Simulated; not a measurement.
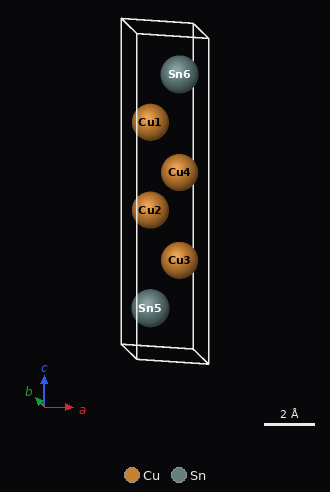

Fig. 1: The input geometry (spheres-only view of the cell of the calculation, seen slightly off an axis; atoms are numbered from 1 in the order of the input).

**Cu₂Sn: geometry relaxation (part 1 of 2)**

The run: geometry relaxation of Cu₂Sn (P-3m1, 6 atoms in the cell). Method and program: DFT, PBE, plane waves, PAW, no spin polarisation.

The structure was made by a generator, so it may or may not be a known phase. Some settings of this run were made unusual or wrong on purpose. Figures and captions count atoms from 1; the log counts them from 0 in places.

Output
```
The last accepted step is kept in [file] (removed where the run ends without a failure and the disk answers)
band count auto-derived: 85 (N_el = 104.0; filled up to band 52; 63 by the electrons, moments and atoms)
Engine: dft, x86_64-unknown-linux-gnu
Pseudopotentials: kind: paw
Pseudopotential: Cu, paw, valence charge 19, recommended cutoff 420 eV (normal), Cu.paw
Pseudopotential: Sn, paw, valence charge 14, recommended cutoff 420 eV (normal), Sn.paw
Functional definition: PBE
  parameter kappa = 0.804
  parameter beta = 0.06672455060314922
  exchange = pbe_x(kappa = kappa, mu = beta*pi^2/3)
  correlation = pbe_c(beta = beta)
Crystal: 6 atoms, lattice volume = 106.647 Å³
Basis set: ecut = 420 eV, 2037 PW (Γ), exchange–correlation on 48×48×180 points (8 copies of the dense FFT grid, shifted against one another)
Bands: 85, of which v1, the nominal top of the filled ones, is band 52 counted from 1 (51 counted from 0)
Symmetry: 12 space group operations
Space group: P-3m1 (ITA 164), of the structure as read, at distance tolerance 4.7e-5 Å
k-points: 69 of 576
Non-local potential: Cu, projectors of the file, l = 0: 3, l = 1: 2, l = 2: 3, l = 3: 1
Non-local potential: Sn, projectors of the file, l = 0: 2, l = 1: 2, l = 2: 2, l = 3: 2
PAW form: soft (Blöchl's): semilocal exchange-correlation on the pseudo side does not see the compensation charge
PAW one-centre angular grid: Cu, 590 points (default); XC on 64 Gauss nodes
PAW one-centre angular grid: Sn, 590 points (default); XC on 64 Gauss nodes
Initial density: superposition of atomic densities (neutral atoms: chi_scale 0, normalization atom), corrected by the library's trained network
Initial wavefunctions: pseudopotential atomic-orbital guess
Functional: x = pbe(κ = 0.804, μ = 0.2195149727645171), c = pbe(β = 0.06672455060314922)
SCF iter   1: F=—  HF=-38553.232967 eV  |F-HF|=—  |Δ(HF+E_count)|=         —  Δρ=6.48e-2  dr2=9.08e0  ethr=1.77e-3  ⟨swp⟩=9.7  Hψ=27009  notcnv=0
preconditioner: auto → Kerker (q_TF=auto, 2.717 Å⁻¹)  [metal: Δε(μ)=0.021 eV  Ē_g=20.258 eV  σ=1.000 eV  W_gap=0.01  n_scr=40 (ndim 8)  ℏωp=30.5 eV  f_vac=0.005  D(μ)=3.66/eV (n_scr^D=28)]
SCF iter   2: F=—  HF=-38552.888653 eV  |F-HF|=—  |Δ(HF+E_count)|=   3.44e-1  Δρ=2.39e-2  dr2=2.85e0  ethr=1.77e-3  ⟨swp⟩=1.0  Hψ=6762  notcnv=0
SCF iter   3: F=—  HF=-38552.759144 eV  |F-HF|=—  |Δ(HF+E_count)|=   1.30e-1  Δρ=1.18e-2  dr2=8.06e-1  ethr=1.77e-3  ⟨swp⟩=1.0  Hψ=5865  notcnv=0
SCF iter   4: F=—  HF=-38552.728802 eV  |F-HF|=—  |Δ(HF+E_count)|=   3.03e-2  Δρ=1.86e-3  dr2=8.67e-2  ethr=7.75e-4  ⟨swp⟩=1.0  Hψ=6398  notcnv=0
SCF iter   5: F=—  HF=-38552.726378 eV  |F-HF|=—  |Δ(HF+E_count)|=   2.42e-3  Δρ=1.11e-3  dr2=3.94e-3  ethr=8.33e-5  ⟨swp⟩=1.0  Hψ=6229  notcnv=0
SCF iter   6: F=—  HF=-38552.726925 eV  |F-HF|=—  |Δ(HF+E_count)|=   5.47e-4  Δρ=7.73e-4  dr2=1.61e-3  ethr=3.78e-6  ⟨swp⟩=2.2  Hψ=8050  notcnv=0
SCF iter   7: F=—  HF=-38552.726820 eV  |F-HF|=—  |Δ(HF+E_count)|=   1.05e-4  Δρ=2.07e-4  dr2=1.27e-4  ethr=1.55e-6  ⟨swp⟩=1.0  Hψ=5865  notcnv=0
SCF iter   8: F=—  HF=-38552.726804 eV  |F-HF|=—  |Δ(HF+E_count)|=   1.56e-5  Δρ=7.68e-5  dr2=1.75e-5  ethr=1.22e-7  ⟨swp⟩=1.0  Hψ=5865  notcnv=0
SCF iter   9: F=—  HF=-38552.726787 eV  |F-HF|=—  |Δ(HF+E_count)|=   1.76e-5  Δρ=2.75e-5  dr2=1.64e-6  ethr=1.68e-8  ⟨swp⟩=2.1  Hψ=8046  notcnv=0
SCF iter  10: F=—  HF=-38552.726786 eV  |F-HF|=—  |Δ(HF+E_count)|=   2.92e-7  Δρ=7.78e-6  dr2=1.08e-7  ethr=1.57e-9  ⟨swp⟩=2.1  Hψ=8635  notcnv=0
SCF iter  11: F=-38552.726786 eV  HF=-38552.726786 eV  |F-HF|=3.48e-8  |Δ(HF+E_count)|=   2.60e-8  Δρ=3.58e-6  dr2=1.62e-8  ethr=9.62e-11  ⟨swp⟩=6.1  Hψ=18998  notcnv=0
SCF 1 converged in 11 iterations: F = -38552.726786 eV  dr2 = 1.62e-8
  greatest PAW one-centre occupation: 1.000 electrons in one spin orbital (limit 2), on the Cu atom at site 2 (counted from 0), in its partial waves of l = 0
relax step   1: F+E_penalty+E_count = -38552.72678626 eV  Δ(F+E_penalty+E_count) = +0.000e0 eV  max|allowed force component| = 4.116e-1 eV/Å  Δτ_max = 0.0000 Å  P = +7.267 GPa  Ω = 106.647 Å³  (11 SCF iters, dr2 threshold 1.00e-7 eV, accepted)
Crystal: 6 atoms, lattice volume = 118.589 Å³
Basis set: ecut = 420 eV, 2361 PW (Γ), exchange–correlation on 48×48×180 points (8 copies of the dense FFT grid, shifted against one another)
Initial density: handed on by an earlier stage of this run
Initial wavefunctions: those handed on with the density
iter 1 solved again at ethr=8.64e-4 eV; its pass at ethr=3.10e-3 eV (dr2=8.99e-1 eV) is discarded
SCF iter   1: F=—  HF=-38553.132045 eV  |F-HF|=—  |Δ(HF+E_count)|=         —  Δρ=2.87e-2  dr2=9.01e-1  ethr=8.64e-4  ⟨swp⟩=1.0  Hψ=30881  notcnv=0
preconditioner: auto → Kerker (q_TF=auto, 2.669 Å⁻¹)  [metal: Δε(μ)=0.014 eV  Ē_g=19.742 eV  σ=1.000 eV  W_gap=0.00  n_scr=40 (ndim 8)  ℏωp=28.9 eV  f_vac=0.008  D(μ)=3.22/eV (n_scr^D=8)]
SCF iter   2: F=—  HF=-38553.026016 eV  |F-HF|=—  |Δ(HF+E_count)|=   1.06e-1  Δρ=9.11e-3  dr2=1.19e-1  ethr=8.64e-4  ⟨swp⟩=1.0  Hψ=5865  notcnv=0
SCF iter   3: F=—  HF=-38553.002735 eV  |F-HF|=—  |Δ(HF+E_count)|=   2.33e-2  Δρ=3.74e-3  dr2=2.47e-2  ethr=1.14e-4  ⟨swp⟩=1.0  Hψ=6757  notcnv=0
SCF iter   4: F=—  HF=-38553.000938 eV  |F-HF|=—  |Δ(HF+E_count)|=   1.80e-3  Δρ=1.07e-3  dr2=1.16e-3  ethr=2.37e-5  ⟨swp⟩=1.0  Hψ=5891  notcnv=0
SCF iter   5: F=—  HF=-38553.001446 eV  |F-HF|=—  |Δ(HF+E_count)|=   5.08e-4  Δρ=2.24e-4  dr2=1.87e-4  ethr=1.11e-6  ⟨swp⟩=2.0  Hψ=8329  notcnv=0
SCF iter   6: F=—  HF=-38553.001420 eV  |F-HF|=—  |Δ(HF+E_count)|=   2.62e-5  Δρ=8.32e-5  dr2=6.44e-5  ethr=1.79e-7  ⟨swp⟩=2.0  Hψ=7317  notcnv=0
SCF iter   7: F=—  HF=-38553.001411 eV  |F-HF|=—  |Δ(HF+E_count)|=   8.53e-6  Δρ=4.78e-5  dr2=1.33e-5  ethr=6.19e-8  ⟨swp⟩=2.0  Hψ=7728  notcnv=0
SCF iter   8: F=—  HF=-38553.001410 eV  |F-HF|=—  |Δ(HF+E_count)|=   6.42e-7  Δρ=3.38e-5  dr2=3.27e-6  ethr=1.28e-8  ⟨swp⟩=1.0  Hψ=5865  notcnv=0
SCF iter   9: F=—  HF=-38553.001410 eV  |F-HF|=—  |Δ(HF+E_count)|=   1.44e-7  Δρ=1.47e-5  dr2=6.44e-7  ethr=3.14e-9  ⟨swp⟩=1.7  Hψ=6217  notcnv=0
SCF iter  10: F=-38553.001410 eV  HF=-38553.001410 eV  |F-HF|=3.91e-8  |Δ(HF+E_count)|=   3.97e-8  Δρ=4.42e-6  dr2=2.87e-8  ethr=5.77e-10  ⟨swp⟩=4.3  Hψ=15811  notcnv=0
SCF 2 converged in 10 iterations: F = -38553.001410 eV  dr2 = 2.87e-8
[... from here on the iterations of each SCF are left out, up to the last one ...]
relax step   2: F+E_penalty+E_count = -38553.00141014 eV  Δ(F+E_penalty+E_count) = -2.746e-1 eV  max|allowed force component| = 8.850e-2 eV/Å  Δτ_max = 0.0708 Å  P = +0.631 GPa  Ω = 118.589 Å³  energy of the carried Pulay correction = -5.050e-3 eV  (10 SCF iters, dr2 threshold 6.00e-7 eV, accepted)
Crystal: 6 atoms, lattice volume = 118.458 Å³
preconditioner: auto → Kerker (q_TF=auto, 2.670 Å⁻¹)  [metal: Δε(μ)=0.011 eV  Ē_g=19.573 eV  σ=1.000 eV  W_gap=0.00  n_scr=40 (ndim 8)  ℏωp=28.9 eV  f_vac=0.002  D(μ)=3.46/eV (n_scr^D=14)]
SCF 3 converged in 7 iterations: F = -38553.007671 eV  dr2 = 3.75e-7
relax step   3: F+E_penalty+E_count = -38553.00767136 eV  Δ(F+E_penalty+E_count) = -6.261e-3 eV  max|allowed force component| = 5.163e-2 eV/Å  Δτ_max = 0.0670 Å  P = +0.206 GPa  Ω = 118.458 Å³  energy of the carried Pulay correction = -4.998e-3 eV  (7 SCF iters, dr2 threshold 6.00e-7 eV, accepted)
Crystal: 6 atoms, lattice volume = 119.433 Å³
Basis set: ecut = 420 eV, 2373 PW (Γ), exchange–correlation on 48×48×180 points (8 copies of the dense FFT grid, shifted against one another)
preconditioner: auto → Kerker (q_TF=auto, 2.666 Å⁻¹)  [metal: Δε(μ)=0.005 eV  Ē_g=19.528 eV  σ=1.000 eV  W_gap=0.00  n_scr=52 (ndim 8)  ℏωp=28.8 eV  f_vac=0.003  D(μ)=3.45/eV (n_scr^D=14)]
SCF 4 converged in 7 iterations: F = -38553.009462 eV  dr2 = 4.62e-8
relax step   4: F+E_penalty+E_count = -38553.00946178 eV  Δ(F+E_penalty+E_count) = -1.790e-3 eV  max|allowed force component| = 2.243e-2 eV/Å  Δτ_max = 0.0223 Å  P = -0.069 GPa  Ω = 119.433 Å³  energy of the carried Pulay correction = -5.387e-3 eV  (7 SCF iters, dr2 threshold 2.43e-7 eV, accepted)
Crystal: 6 atoms, lattice volume = 119.218 Å³
preconditioner: auto → Kerker (q_TF=auto, 2.667 Å⁻¹)  [metal: Δε(μ)=0.003 eV  Ē_g=19.541 eV  σ=1.000 eV  W_gap=0.00  n_scr=52 (ndim 8)  ℏωp=28.9 eV  f_vac=0.003  D(μ)=3.47/eV (n_scr^D=14)]
SCF 5 converged in 7 iterations: F = -38553.010756 eV  dr2 = 3.97e-8
relax step   5: F+E_penalty+E_count = -38553.01075552 eV  Δ(F+E_penalty+E_count) = -1.294e-3 eV  max|allowed force component| = 1.192e-2 eV/Å  Δτ_max = 0.0058 Å  P = +0.047 GPa  Ω = 119.218 Å³  energy of the carried Pulay correction = -5.301e-3 eV  (7 SCF iters, dr2 threshold 1.31e-7 eV, accepted)
Crystal: 6 atoms, lattice volume = 119.393 Å³
Basis set: ecut = 420 eV, 2397 PW (Γ), exchange–correlation on 48×48×180 points (8 copies of the dense FFT grid, shifted against one another)
preconditioner: auto → Kerker (q_TF=auto, 2.666 Å⁻¹)  [metal: Δε(μ)=0.006 eV  Ē_g=19.532 eV  σ=1.000 eV  W_gap=0.00  n_scr=52 (ndim 8)  ℏωp=28.8 eV  f_vac=0.003  D(μ)=3.46/eV (n_scr^D=14)]
SCF 6 converged in 7 iterations: F = -38553.010794 eV  dr2 = 7.45e-9
relax step   6: F+E_penalty+E_count = -38553.01079415 eV  Δ(F+E_penalty+E_count) = -3.864e-5 eV  max|allowed force component| = 1.450e-3 eV/Å  Δτ_max = 0.0048 Å  P = -0.006 GPa  Ω = 119.393 Å³  energy of the carried Pulay correction = -5.371e-3 eV  (7 SCF iters, dr2 threshold 8.89e-9 eV, accepted)
Initial wavefunctions: pseudopotential atomic-orbital guess (no wavefunctions were taken with the density)
preconditioner: auto → Kerker (q_TF=auto, 2.666 Å⁻¹)  [metal: Δε(μ)=0.005 eV  Ē_g=19.532 eV  σ=1.000 eV  W_gap=0.00  n_scr=52 (ndim 8)  ℏωp=28.8 eV  f_vac=0.003  D(μ)=3.46/eV (n_scr^D=14)]
SCF 7 converged in 10 iterations: F = -38553.017376 eV  dr2 = 1.69e-11
relax step   7: F+E_penalty+E_count = -38553.01737583 eV  Δ(F+E_penalty+E_count) = -6.582e-3 eV  max|allowed force component| = 1.432e-3 eV/Å  Δτ_max = 0.0000 Å  P = +0.072 GPa  Ω = 119.393 Å³  stress off target by 1.15e-1 GPa  SCF on the basis re-selected at this cell (its energy is not comparable with the rows above)  (10 SCF iters)
basis re-selected at this cell: Δ(F+E_penalty+E_count) = -6.582e-3 eV, ΔP = +0.078 GPa vs the last step (what re-selecting the basis moved, of the pressure what is left beyond the Pulay correction that the steps carried, after the strain that the cell walked since its last selection, with what the two solves' SCF thresholds leave and, on support functions, any second-order correction that the steps lacked; it is no measure of the basis error at this ecutwfc). This SCF's stress stands 1.15e-1 GPa from its target on what of the cell is left free (relax.cell.stress_tol is 5.00e-2 GPa) and its largest allowed force component is 1.43e-3 eV/Å (relax.f_tol is 1.00e-2 eV/Å): not within both, so this SCF does not close the relaxation
Crystal: 6 atoms, lattice volume = 119.680 Å³
Basis set: ecut = 420 eV, 2395 PW (Γ), exchange–correlation on 48×48×180 points (8 copies of the dense FFT grid, shifted against one another)
preconditioner: auto → Kerker (q_TF=auto, 2.665 Å⁻¹)  [metal: Δε(μ)=0.020 eV  Ē_g=19.521 eV  σ=1.000 eV  W_gap=0.01  n_scr=52 (ndim 8)  ℏωp=28.8 eV  f_vac=0.003  D(μ)=3.46/eV (n_scr^D=26)]
SCF 8 converged in 8 iterations: F = -38553.017892 eV  dr2 = 1.43e-8
relax step   8: F+E_penalty+E_count = -38553.01789163 eV  Δ(F+E_penalty+E_count) = -5.158e-4 eV  max|allowed force component| = 2.265e-3 eV/Å  Δτ_max = 0.0045 Å  P = +0.023 GPa  Ω = 119.680 Å³  energy of the carried Pulay correction = -8.535e-5 eV  (8 SCF iters, dr2 threshold 3.32e-8 eV, accepted)
Crystal: 6 atoms, lattice volume = 119.907 Å³
Basis set: ecut = 420 eV, 2419 PW (Γ), exchange–correlation on 48×48×180 points (8 copies of the dense FFT grid, shifted against one another)
preconditioner: auto → Kerker (q_TF=auto, 2.664 Å⁻¹)  [metal: Δε(μ)=0.014 eV  Ē_g=19.515 eV  σ=1.000 eV  W_gap=0.00  n_scr=52 (ndim 8)  ℏωp=28.8 eV  f_vac=0.002  D(μ)=3.47/eV (n_scr^D=26)]
SCF 9 converged in 10 iterations: F = -38553.018127 eV  dr2 = 3.77e-11
relax step   9: F+E_penalty+E_count = -38553.01812671 eV  Δ(F+E_penalty+E_count) = -2.351e-4 eV  max|allowed force component| = 1.115e-3 eV/Å  Δτ_max = 0.0044 Å  P = +0.004 GPa  Ω = 119.907 Å³  energy of the carried Pulay correction = -1.493e-4 eV  (10 SCF iters, accepted)
Crystal: 6 atoms, lattice volume = 120.030 Å³
preconditioner: auto → Kerker (q_TF=auto, 2.664 Å⁻¹)  [metal: Δε(μ)=0.010 eV  Ē_g=19.510 eV  σ=1.000 eV  W_gap=0.00  n_scr=52 (ndim 8)  ℏωp=28.8 eV  f_vac=0.002  D(μ)=3.47/eV (n_scr^D=26)]
SCF 10 converged in 10 iterations: F = -38553.018166 eV  dr2 = 1.56e-11
relax step  10: F+E_penalty+E_count = -38553.01816646 eV  Δ(F+E_penalty+E_count) = -3.974e-5 eV  max|allowed force component| = 6.368e-4 eV/Å  Δτ_max = 0.0039 Å  P = +0.009 GPa  Ω = 120.030 Å³  energy of the carried Pulay correction = -1.831e-4 eV  (10 SCF iters, accepted)
Crystal: 6 atoms, lattice volume = 120.162 Å³
preconditioner: auto → Kerker (q_TF=auto, 2.663 Å⁻¹)  [metal: Δε(μ)=0.010 eV  Ē_g=19.507 eV  σ=1.000 eV  W_gap=0.00  n_scr=52 (ndim 8)  ℏωp=28.7 eV  f_vac=0.002  D(μ)=3.47/eV (n_scr^D=26)]
SCF 11 converged in 10 iterations: F = -38553.018148 eV  dr2 = 1.80e-11
relax step  11: F+E_penalty+E_count = -38553.01814793 eV  Δ(F+E_penalty+E_count) = +1.853e-5 eV  max|allowed force component| = 4.317e-3 eV/Å  Δτ_max = 0.0026 Å  P = -0.023 GPa  Ω = 120.162 Å³  energy of the carried Pulay correction = -2.187e-4 eV  (10 SCF iters, accepted)
iter 1 solved again at ethr=4.01e-8 eV; its pass at ethr=3.10e-3 eV (dr2=4.17e-5 eV) is discarded
SCF iter   1: F=—  HF=-38553.017975 eV  |F-HF|=—  |Δ(HF+E_count)|=         —  Δρ=2.19e-4  dr2=1.41e-6  ethr=4.01e-8  ⟨swp⟩=3.7  Hψ=42045  notcnv=0
preconditioner: auto → Kerker (q_TF=auto, 2.663 Å⁻¹)  [metal: Δε(μ)=0.010 eV  Ē_g=19.505 eV  σ=1.000 eV  W_gap=0.00  n_scr=52 (ndim 8)  ℏωp=28.7 eV  f_vac=0.002  D(μ)=3.47/eV (n_scr^D=26)]
SCF iter   2: F=—  HF=-38553.018237 eV  |F-HF|=—  |Δ(HF+E_count)|=   2.62e-4  Δρ=1.12e-4  dr2=4.09e-7  ethr=1.36e-9  ⟨swp⟩=1.8  Hψ=6396  notcnv=0
SCF iter   3: F=—  HF=-38553.018330 eV  |F-HF|=—  |Δ(HF+E_count)|=   9.32e-5  Δρ=3.62e-6  dr2=5.36e-9  ethr=3.94e-10  ⟨swp⟩=1.7  Hψ=6656  notcnv=0
SCF iter   4: F=—  HF=-38553.018330 eV  |F-HF|=—  |Δ(HF+E_count)|=   2.68e-8  Δρ=6.41e-7  dr2=7.16e-10  ethr=5.16e-12  ⟨swp⟩=2.3  Hψ=9160  notcnv=0
SCF iter   5: F=—  HF=-38553.018330 eV  |F-HF|=—  |Δ(HF+E_count)|=  1.67e-10  Δρ=3.68e-7  dr2=1.23e-10  ethr=1.00e-12  ⟨swp⟩=1.3  Hψ=6384  notcnv=0
SCF iter   6: F=-38553.018330 eV  HF=-38553.018330 eV  |F-HF|=7.28e-12  |Δ(HF+E_count)|=  2.62e-10  Δρ=6.79e-8  dr2=1.45e-11  ethr=1.00e-12  ⟨swp⟩=7.0  Hψ=21415  notcnv=0
SCF 12 converged in 6 iterations: F = -38553.018330 eV  dr2 = 1.45e-11
relax step  12: F+E_penalty+E_count = -38553.01832998 eV  Δ(F+E_penalty+E_count) = -1.821e-4 eV  max|allowed force component| = 4.346e-3 eV/Å  Δτ_max = 0.0000 Å  P = -0.026 GPa  Ω = 120.162 Å³  stress off target by 2.64e-2 GPa  SCF on the basis re-selected at this cell (its energy is not comparable with the rows above)  (6 SCF iters)
```

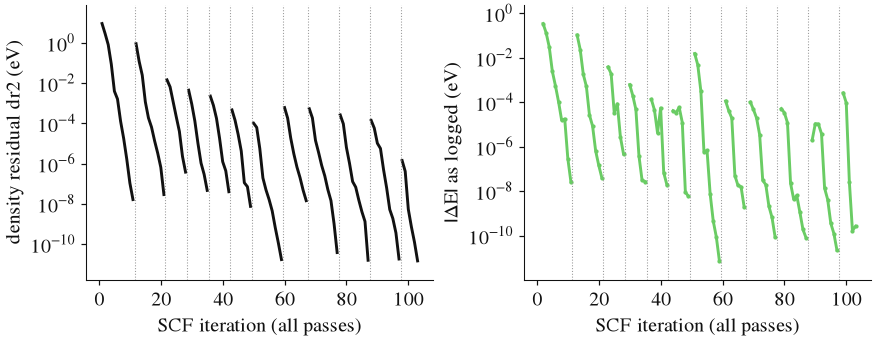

Fig. 2: Convergence of the self-consistent field: density residual dr2 and size of the energy change against the SCF iteration. The dotted lines part the SCF passes of the relaxation: geometry steps, rejected trials and re-solves on a re-selected basis. The 12 passes take 6 to 11 iterations each, 103 in all.

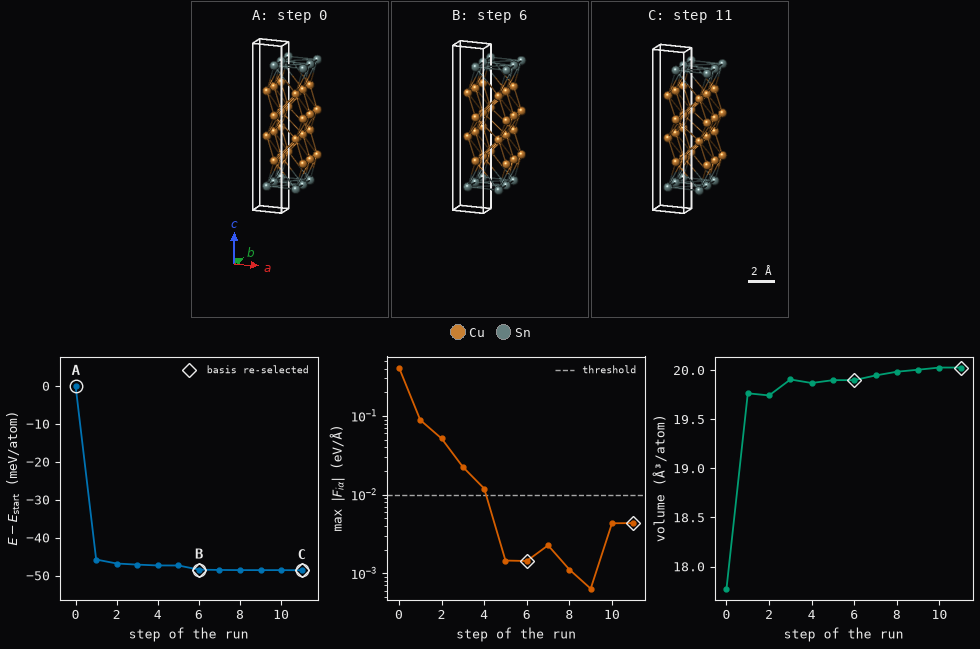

Fig. 3: Frames of the relaxation (ball-and-stick view of the cell of the calculation, repeated 2 × 3 × 1, seen slightly off an axis) above the curves, on which the letters mark them (the first geometry is step 0 here and step 1 in the log).

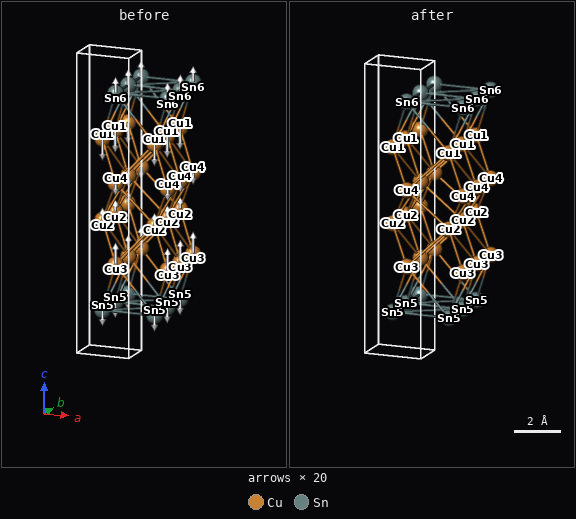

Fig. 4: Before (left) and after (right) the relaxation, at one scale (ball-and-stick view of the cell of the calculation, repeated 2 × 3 × 1, seen slightly off an axis). The white arrows give the displacements (without the part carried along by the change of the cell), magnified 20 times. The largest moves relative to the cell, 0.049 Å, are those of Cu1 and Cu3. Largest moves by element: Cu 0.049 Å, Sn 0.036 Å. The drawn cell changes as follows: a = b 3.035 → 3.281 Å (+8.1 %), c 13.370 → 12.889 Å (−3.6 %); the volume changes by +12.7 %. Among the contacts that change: Sn5–Sn5 3.035 → 3.281 Å, Cu1–Sn6 2.843 → 2.936 Å, Cu1–Cu4 2.504 → 2.547 Å, Cu2–Cu4 2.525 → 2.543 Å. Among the angles that change: Cu1–Cu4–Cu2 91.6° → 83.8°, Cu2–Cu4–Cu2 73.9° → 80.3°, Cu4–Cu1–Sn6 97.5° → 91.8°. The space group stays P-3m1 (No. 164). The energy falls by 48.6 meV per atom in 9 geometry steps. Largest force component: 0.41 eV/Å at the start, 0.0043 eV/Å at the end. Pressure: 7.27 GPa at the start and −0.03 GPa at the end. The basis was re-selected once at an unchanged geometry, which shifts the energy a little without any move. The energy change given includes the shifts at the re-selections in mid-walk, which come without any move. A last SCF at the same geometry on a re-selected plane-wave basis shifts the energy by next to nothing (0.0 meV per atom). (Atoms are counted from 1 in the order of the input.)

Cost: the run behind this (6 atoms in its input) took 3.7 min on one thread of Intel Xeon 6975P-C (Granite Rapids), with a peak memory of 0.81 GiB. Launch command: `dft run input.yaml --threads 1 --pin off --max-ram 2560MiB --backend cpu --events-out ev --progress --plain --runs-dir out`. The host was shared with other jobs. The program was a development build.
